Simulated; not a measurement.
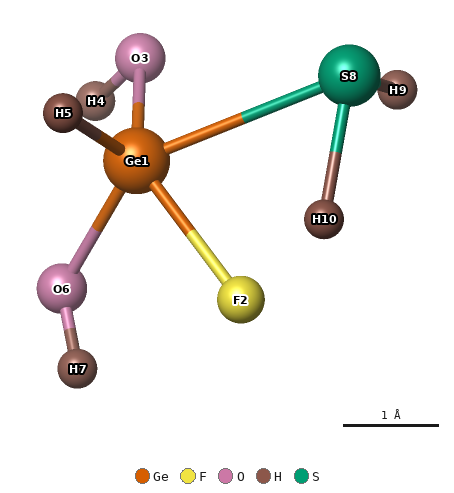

**Figure 1.** The structure as given in the input (ball-and-stick view, seen at a tilt; atoms are numbered from 1 in the order of the input). Sticks mark near contacts.

**GeH5SO2F: molecular dynamics (part 1 of 3)**

- system: GeH5SO2F
- method: RKS PBE0/def2-SVP

It belongs to a series of runs on one base structure; here: dynamics from the highest image of the converged band. Figures and captions count atoms from 1; the log counts them from 0 in places.

**Input**
```yaml
crystal:
  periodic: [false, false, false]
  atoms:
    - { symbol: Ge, position_ang: [0.216231, 0.212667, -0.09787] }
    - { symbol: F, position_ang: [-0.580182, 0.252106, 1.776096] }
    - { symbol: O, position_ang: [1.756943, -0.077897, -0.930839] }
    - { symbol: H, position_ang: [1.776394, -1.014615, -1.170452] }
    - { symbol: H, position_ang: [-0.766561, 1.14633, -0.798719] }
    - { symbol: O, position_ang: [-0.28288, -1.49415, -0.095447] }
    - { symbol: H, position_ang: [-0.928885, -1.674737, 0.596337] }
    - { symbol: S, position_ang: [1.360874, 1.956129, 1.287155] }
    - { symbol: H, position_ang: [2.403632, 1.143866, 1.565219] }
    - { symbol: H, position_ang: [0.260134, 1.105098, 1.996321] }
basis:
  gaussian: { orbitals: def2-SVP }
hamiltonian:
  xc: pbe0
md:
  timestep: 0.5
  n_steps: 200
  ensemble: nve
  temperature: 300.0
  initial_velocities: maxwell_boltzmann
  seed: 5230
```

Command:
```bash
dft run input.yaml --threads 4 --pin off --max-ram 5120MiB --backend cpu --events-out ev --progress --plain --runs-dir out
```

**The program's output**
```
Engine: dft, aarch64-unknown-linux-gnu
Functional definition: PBE0
  parameter a = 0.25
  parameter kappa = 0.804
  parameter beta = 0.06672455060314922
  exchange = (1 - a)*pbe_x(kappa = kappa, mu = beta*pi^2/3) + a*exact_x
  correlation = pbe_c(beta = beta)
1207 factors; integrals over basis functions are off by at most 2.7e-4 eV
mean field evaluation 1: about -74205.2148 eV, gradient 7.0e1 eV
mean field evaluation 2: about -74189.3692 eV, gradient 1.2e2 eV
mean field evaluation 4: about -74213.4566 eV, gradient 4.6e0 eV
mean field evaluation 8: about -74213.5116 eV, gradient 5.9e-2 eV
mean field evaluation 16: about -74213.5116 eV, gradient 3.8e-5 eV
mean field -74213.51163252 eV, -2727.2962487701 hartree, gradient 3.8e-5 eV, S^2 0.000000; 0 other end points of the search recorded, 0 dependent functions left out
the calculation of the forces begins
reference -74213.51165654 eV, -2727.2962496530 hartree; 39, 39 occupied and 78, 78 virtual orbitals, 1207 factors
md step     0: t =     0.00 fs  T =   300.0 K  F+E_penalty+E_count = -74213.51163252 eV  E_kin = 0.310224 eV  conserved = -74213.20140852 eV  (27 SCF iters)
these checks for a lower state are left out or cut short: starts, cluster_reference, orbital_swaps, neighbouring_geometries, increment
1207 factors; integrals over basis functions are off by at most 2.7e-4 eV
mean field -74213.50956395 eV, -2727.2961727518 hartree, gradient 1.4e-5 eV, S^2 0.000000; 0 other end points of the search recorded, 0 dependent functions left out
the calculation of the forces begins
reference -74213.50958795 eV, -2727.2961736336 hartree; 39, 39 occupied and 78, 78 virtual orbitals, 1207 factors
md step     1: t =     0.50 fs  T =   298.0 K  F+E_penalty+E_count = -74213.50956395 eV  E_kin = 0.308183 eV  conserved = -74213.20138105 eV  (31 SCF iters)
[... from here on the SCF iterations and repeated set-up lines of each step are left out, up to the last step ...]
md step     2: t =     1.00 fs  T =   292.5 K  F+E_penalty+E_count = -74213.50381502 eV  E_kin = 0.302491 eV  conserved = -74213.20132436 eV  (31 SCF iters)
md step     3: t =     1.50 fs  T =   284.3 K  F+E_penalty+E_count = -74213.49525800 eV  E_kin = 0.294002 eV  conserved = -74213.20125579 eV  (31 SCF iters)
md step     4: t =     2.00 fs  T =   274.4 K  F+E_penalty+E_count = -74213.48496770 eV  E_kin = 0.283776 eV  conserved = -74213.20119128 eV  (31 SCF iters)
md step     5: t =     2.50 fs  T =   263.8 K  F+E_penalty+E_count = -74213.47396770 eV  E_kin = 0.272826 eV  conserved = -74213.20114186 eV  (31 SCF iters)
md step     6: t =     3.00 fs  T =   253.3 K  F+E_penalty+E_count = -74213.46306071 eV  E_kin = 0.261950 eV  conserved = -74213.20111042 eV  (31 SCF iters)
md step     7: t =     3.50 fs  T =   243.4 K  F+E_penalty+E_count = -74213.45277133 eV  E_kin = 0.251676 eV  conserved = -74213.20109541 eV  (31 SCF iters)
md step     8: t =     4.00 fs  T =   234.3 K  F+E_penalty+E_count = -74213.44336536 eV  E_kin = 0.242272 eV  conserved = -74213.20109289 eV  (31 SCF iters)
md step     9: t =     4.50 fs  T =   226.1 K  F+E_penalty+E_count = -74213.43490313 eV  E_kin = 0.233803 eV  conserved = -74213.20110006 eV  (31 SCF iters)
md step    10: t =     5.00 fs  T =   218.7 K  F+E_penalty+E_count = -74213.42728750 eV  E_kin = 0.226173 eV  conserved = -74213.20111449 eV  (31 SCF iters)
md step    11: t =     5.50 fs  T =   211.9 K  F+E_penalty+E_count = -74213.42030594 eV  E_kin = 0.219173 eV  conserved = -74213.20113293 eV  (31 SCF iters)
md step    12: t =     6.00 fs  T =   205.5 K  F+E_penalty+E_count = -74213.41368474 eV  E_kin = 0.212535 eV  conserved = -74213.20114976 eV  (31 SCF iters)
md step    13: t =     6.50 fs  T =   199.2 K  F+E_penalty+E_count = -74213.40717764 eV  E_kin = 0.206020 eV  conserved = -74213.20115811 eV  (31 SCF iters)
md step    14: t =     7.00 fs  T =   193.0 K  F+E_penalty+E_count = -74213.40068221 eV  E_kin = 0.199533 eV  conserved = -74213.20114939 eV  (31 SCF iters)
md step    15: t =     7.50 fs  T =   186.9 K  F+E_penalty+E_count = -74213.39435950 eV  E_kin = 0.193240 eV  conserved = -74213.20111962 eV  (31 SCF iters)
md step    16: t =     8.00 fs  T =   181.4 K  F+E_penalty+E_count = -74213.38869089 eV  E_kin = 0.187618 eV  conserved = -74213.20107242 eV  (32 SCF iters)
md step    17: t =     8.50 fs  T =   177.4 K  F+E_penalty+E_count = -74213.38442158 eV  E_kin = 0.183402 eV  conserved = -74213.20101951 eV  (28 SCF iters)
md step    18: t =     9.00 fs  T =   175.4 K  F+E_penalty+E_count = -74213.38237616 eV  E_kin = 0.181398 eV  conserved = -74213.20097851 eV  (31 SCF iters)
md step    19: t =     9.50 fs  T =   176.2 K  F+E_penalty+E_count = -74213.38318922 eV  E_kin = 0.182224 eV  conserved = -74213.20096559 eV  (31 SCF iters)
md step    20: t =    10.00 fs  T =   179.9 K  F+E_penalty+E_count = -74213.38705364 eV  E_kin = 0.186065 eV  conserved = -74213.20098892 eV  (31 SCF iters)
md step    21: t =    10.50 fs  T =   186.2 K  F+E_penalty+E_count = -74213.39359570 eV  E_kin = 0.192551 eV  conserved = -74213.20104432 eV  (31 SCF iters)
md step    22: t =    11.00 fs  T =   194.2 K  F+E_penalty+E_count = -74213.40194423 eV  E_kin = 0.200829 eV  conserved = -74213.20111499 eV  (31 SCF iters)
md step    23: t =    11.50 fs  T =   202.9 K  F+E_penalty+E_count = -74213.41098369 eV  E_kin = 0.209804 eV  conserved = -74213.20117923 eV  (31 SCF iters)
md step    24: t =    12.00 fs  T =   211.3 K  F+E_penalty+E_count = -74213.41969360 eV  E_kin = 0.218476 eV  conserved = -74213.20121757 eV  (31 SCF iters)
md step    25: t =    12.50 fs  T =   218.8 K  F+E_penalty+E_count = -74213.42745183 eV  E_kin = 0.226231 eV  conserved = -74213.20122045 eV  (31 SCF iters)
md step    26: t =    13.00 fs  T =   225.3 K  F+E_penalty+E_count = -74213.43419324 eV  E_kin = 0.233003 eV  conserved = -74213.20118976 eV  (31 SCF iters)
md step    27: t =    13.50 fs  T =   231.4 K  F+E_penalty+E_count = -74213.44038428 eV  E_kin = 0.239247 eV  conserved = -74213.20113752 eV  (31 SCF iters)
md step    28: t =    14.00 fs  T =   237.7 K  F+E_penalty+E_count = -74213.44683739 eV  E_kin = 0.245756 eV  conserved = -74213.20108118 eV  (31 SCF iters)
md step    29: t =    14.50 fs  T =   245.0 K  F+E_penalty+E_count = -74213.45443814 eV  E_kin = 0.253401 eV  conserved = -74213.20103752 eV  (31 SCF iters)
md step    30: t =    15.00 fs  T =   254.2 K  F+E_penalty+E_count = -74213.46387505 eV  E_kin = 0.262856 eV  conserved = -74213.20101913 eV  (31 SCF iters)
md step    31: t =    15.50 fs  T =   265.4 K  F+E_penalty+E_count = -74213.47544109 eV  E_kin = 0.274410 eV  conserved = -74213.20103122 eV  (31 SCF iters)
md step    32: t =    16.00 fs  T =   278.4 K  F+E_penalty+E_count = -74213.48895111 eV  E_kin = 0.287880 eV  conserved = -74213.20107144 eV  (31 SCF iters)
md step    33: t =    16.50 fs  T =   292.7 K  F+E_penalty+E_count = -74213.50377924 eV  E_kin = 0.302648 eV  conserved = -74213.20113151 eV  (31 SCF iters)
md step    34: t =    17.00 fs  T =   307.3 K  F+E_penalty+E_count = -74213.51899162 eV  E_kin = 0.317791 eV  conserved = -74213.20120012 eV  (31 SCF iters)
md step    35: t =    17.50 fs  T =   321.3 K  F+E_penalty+E_count = -74213.53353063 eV  E_kin = 0.332265 eV  conserved = -74213.20126523 eV  (31 SCF iters)
md step    36: t =    18.00 fs  T =   333.7 K  F+E_penalty+E_count = -74213.54640828 eV  E_kin = 0.345092 eV  conserved = -74213.20131592 eV  (28 SCF iters)
md step    37: t =    18.50 fs  T =   343.8 K  F+E_penalty+E_count = -74213.55687935 eV  E_kin = 0.355536 eV  conserved = -74213.20134346 eV  (31 SCF iters)
md step    38: t =    19.00 fs  T =   351.3 K  F+E_penalty+E_count = -74213.56458127 eV  E_kin = 0.363241 eV  conserved = -74213.20134028 eV  (31 SCF iters)
md step    39: t =    19.50 fs  T =   356.2 K  F+E_penalty+E_count = -74213.56963964 eV  E_kin = 0.368337 eV  conserved = -74213.20130312 eV  (31 SCF iters)
md step    40: t =    20.00 fs  T =   359.2 K  F+E_penalty+E_count = -74213.57271101 eV  E_kin = 0.371477 eV  conserved = -74213.20123430 eV  (31 SCF iters)
md step    41: t =    20.50 fs  T =   361.5 K  F+E_penalty+E_count = -74213.57492586 eV  E_kin = 0.373779 eV  conserved = -74213.20114675 eV  (31 SCF iters)
md step    42: t =    21.00 fs  T =   364.2 K  F+E_penalty+E_count = -74213.57768083 eV  E_kin = 0.376618 eV  conserved = -74213.20106278 eV  (31 SCF iters)
md step    43: t =    21.50 fs  T =   368.7 K  F+E_penalty+E_count = -74213.58228983 eV  E_kin = 0.381280 eV  conserved = -74213.20100966 eV  (32 SCF iters)
md step    44: t =    22.00 fs  T =   375.8 K  F+E_penalty+E_count = -74213.58957612 eV  E_kin = 0.388568 eV  conserved = -74213.20100819 eV  (32 SCF iters)
md step    45: t =    22.50 fs  T =   385.4 K  F+E_penalty+E_count = -74213.59955900 eV  E_kin = 0.398495 eV  conserved = -74213.20106373 eV  (32 SCF iters)
md step    46: t =    23.00 fs  T =   396.7 K  F+E_penalty+E_count = -74213.61137385 eV  E_kin = 0.410210 eV  conserved = -74213.20116338 eV  (32 SCF iters)
md step    47: t =    23.50 fs  T =   408.3 K  F+E_penalty+E_count = -74213.62347668 eV  E_kin = 0.422198 eV  conserved = -74213.20127909 eV  (32 SCF iters)
md step    48: t =    24.00 fs  T =   418.4 K  F+E_penalty+E_count = -74213.63407357 eV  E_kin = 0.432695 eV  conserved = -74213.20137807 eV  (32 SCF iters)
md step    49: t =    24.50 fs  T =   425.7 K  F+E_penalty+E_count = -74213.64162694 eV  E_kin = 0.440193 eV  conserved = -74213.20143412 eV  (32 SCF iters)
md step    50: t =    25.00 fs  T =   429.2 K  F+E_penalty+E_count = -74213.64527602 eV  E_kin = 0.443843 eV  conserved = -74213.20143275 eV  (32 SCF iters)
md step    51: t =    25.50 fs  T =   429.1 K  F+E_penalty+E_count = -74213.64506356 eV  E_kin = 0.443688 eV  conserved = -74213.20137542 eV  (32 SCF iters)
md step    52: t =    26.00 fs  T =   426.1 K  F+E_penalty+E_count = -74213.64191716 eV  E_kin = 0.440639 eV  conserved = -74213.20127769 eV  (32 SCF iters)
md step    53: t =    26.50 fs  T =   421.9 K  F+E_penalty+E_count = -74213.63740678 eV  E_kin = 0.436242 eV  conserved = -74213.20116469 eV  (32 SCF iters)
md step    54: t =    27.00 fs  T =   418.0 K  F+E_penalty+E_count = -74213.63334812 eV  E_kin = 0.432284 eV  conserved = -74213.20106450 eV  (28 SCF iters)
md step    55: t =    27.50 fs  T =   416.2 K  F+E_penalty+E_count = -74213.63135721 eV  E_kin = 0.430356 eV  conserved = -74213.20100072 eV  (31 SCF iters)
md step    56: t =    28.00 fs  T =   417.3 K  F+E_penalty+E_count = -74213.63247355 eV  E_kin = 0.431487 eV  conserved = -74213.20098679 eV  (31 SCF iters)
md step    57: t =    28.50 fs  T =   421.6 K  F+E_penalty+E_count = -74213.63694639 eV  E_kin = 0.435923 eV  conserved = -74213.20102321 eV  (31 SCF iters)
md step    58: t =    29.00 fs  T =   428.5 K  F+E_penalty+E_count = -74213.64422617 eV  E_kin = 0.443128 eV  conserved = -74213.20109808 eV  (31 SCF iters)
md step    59: t =    29.50 fs  T =   437.1 K  F+E_penalty+E_count = -74213.65314323 eV  E_kin = 0.451950 eV  conserved = -74213.20119318 eV  (31 SCF iters)
md step    60: t =    30.00 fs  T =   445.7 K  F+E_penalty+E_count = -74213.66220209 eV  E_kin = 0.460915 eV  conserved = -74213.20128739 eV  (31 SCF iters)
md step    61: t =    30.50 fs  T =   453.1 K  F+E_penalty+E_count = -74213.66991997 eV  E_kin = 0.468559 eV  conserved = -74213.20136053 eV  (31 SCF iters)
md step    62: t =    31.00 fs  T =   458.1 K  F+E_penalty+E_count = -74213.67515352 eV  E_kin = 0.473751 eV  conserved = -74213.20140269 eV  (31 SCF iters)
md step    63: t =    31.50 fs  T =   460.3 K  F+E_penalty+E_count = -74213.67732980 eV  E_kin = 0.475939 eV  conserved = -74213.20139118 eV  (31 SCF iters)
md step    64: t =    32.00 fs  T =   459.6 K  F+E_penalty+E_count = -74213.67663568 eV  E_kin = 0.475304 eV  conserved = -74213.20133139 eV  (31 SCF iters)
md step    65: t =    32.50 fs  T =   457.2 K  F+E_penalty+E_count = -74213.67399394 eV  E_kin = 0.472759 eV  conserved = -74213.20123522 eV  (31 SCF iters)
md step    66: t =    33.00 fs  T =   454.3 K  F+E_penalty+E_count = -74213.67088117 eV  E_kin = 0.469755 eV  conserved = -74213.20112595 eV  (31 SCF iters)
md step    67: t =    33.50 fs  T =   452.5 K  F+E_penalty+E_count = -74213.66896239 eV  E_kin = 0.467928 eV  conserved = -74213.20103402 eV  (31 SCF iters)
md step    68: t =    34.00 fs  T =   453.2 K  F+E_penalty+E_count = -74213.66962620 eV  E_kin = 0.468639 eV  conserved = -74213.20098710 eV  (31 SCF iters)
md step    69: t =    34.50 fs  T =   457.0 K  F+E_penalty+E_count = -74213.67356600 eV  E_kin = 0.472566 eV  conserved = -74213.20100001 eV  (31 SCF iters)
md step    70: t =    35.00 fs  T =   463.7 K  F+E_penalty+E_count = -74213.68055835 eV  E_kin = 0.479489 eV  conserved = -74213.20106898 eV  (31 SCF iters)
md step    71: t =    35.50 fs  T =   472.3 K  F+E_penalty+E_count = -74213.68952310 eV  E_kin = 0.488350 eV  conserved = -74213.20117286 eV  (31 SCF iters)
md step    72: t =    36.00 fs  T =   481.2 K  F+E_penalty+E_count = -74213.69884401 eV  E_kin = 0.497562 eV  conserved = -74213.20128191 eV  (31 SCF iters)
md step    73: t =    36.50 fs  T =   488.8 K  F+E_penalty+E_count = -74213.70683039 eV  E_kin = 0.505464 eV  conserved = -74213.20136661 eV  (28 SCF iters)
md step    74: t =    37.00 fs  T =   493.9 K  F+E_penalty+E_count = -74213.71217424 eV  E_kin = 0.510768 eV  conserved = -74213.20140616 eV  (30 SCF iters)
md step    75: t =    37.50 fs  T =   496.0 K  F+E_penalty+E_count = -74213.71427728 eV  E_kin = 0.512884 eV  conserved = -74213.20139337 eV  (31 SCF iters)
md step    76: t =    38.00 fs  T =   495.2 K  F+E_penalty+E_count = -74213.71337580 eV  E_kin = 0.512043 eV  conserved = -74213.20133262 eV  (31 SCF iters)
md step    77: t =    38.50 fs  T =   492.4 K  F+E_penalty+E_count = -74213.71046114 eV  E_kin = 0.509220 eV  conserved = -74213.20124084 eV  (31 SCF iters)
md step    78: t =    39.00 fs  T =   489.2 K  F+E_penalty+E_count = -74213.70701934 eV  E_kin = 0.505878 eV  conserved = -74213.20114092 eV  (31 SCF iters)
md step    79: t =    39.50 fs  T =   487.0 K  F+E_penalty+E_count = -74213.70466598 eV  E_kin = 0.503609 eV  conserved = -74213.20105695 eV  (31 SCF iters)
md step    80: t =    40.00 fs  T =   487.1 K  F+E_penalty+E_count = -74213.70475858 eV  E_kin = 0.503749 eV  conserved = -74213.20100979 eV  (30 SCF iters)
md step    81: t =    40.50 fs  T =   490.3 K  F+E_penalty+E_count = -74213.70806881 eV  E_kin = 0.507059 eV  conserved = -74213.20101027 eV  (31 SCF iters)
md step    82: t =    41.00 fs  T =   496.6 K  F+E_penalty+E_count = -74213.71459437 eV  E_kin = 0.513534 eV  conserved = -74213.20105997 eV  (30 SCF iters)
md step    83: t =    41.50 fs  T =   505.2 K  F+E_penalty+E_count = -74213.72354207 eV  E_kin = 0.522394 eV  conserved = -74213.20114825 eV  (32 SCF iters)
md step    84: t =    42.00 fs  T =   514.7 K  F+E_penalty+E_count = -74213.73349984 eV  E_kin = 0.532245 eV  conserved = -74213.20125517 eV  (32 SCF iters)
md step    85: t =    42.50 fs  T =   523.6 K  F+E_penalty+E_count = -74213.74276236 eV  E_kin = 0.541408 eV  conserved = -74213.20135478 eV  (32 SCF iters)
md step    86: t =    43.00 fs  T =   530.3 K  F+E_penalty+E_count = -74213.74974646 eV  E_kin = 0.548325 eV  conserved = -74213.20142140 eV  (32 SCF iters)
md step    87: t =    43.50 fs  T =   533.8 K  F+E_penalty+E_count = -74213.75339926 eV  E_kin = 0.551963 eV  conserved = -74213.20143635 eV  (32 SCF iters)
md step    88: t =    44.00 fs  T =   533.9 K  F+E_penalty+E_count = -74213.75349253 eV  E_kin = 0.552099 eV  conserved = -74213.20139310 eV  (32 SCF iters)
md step    89: t =    44.50 fs  T =   531.3 K  F+E_penalty+E_count = -74213.75071588 eV  E_kin = 0.549414 eV  conserved = -74213.20130172 eV  (32 SCF iters)
```

Cost: the PBE0/def2-SVP dynamics run behind this (10 atoms in its input) took 7.4 min of wall time on 4 threads of Arm Neoverse V1, with a peak memory of 0.31 GiB. The host was shared, and the program was a development build.
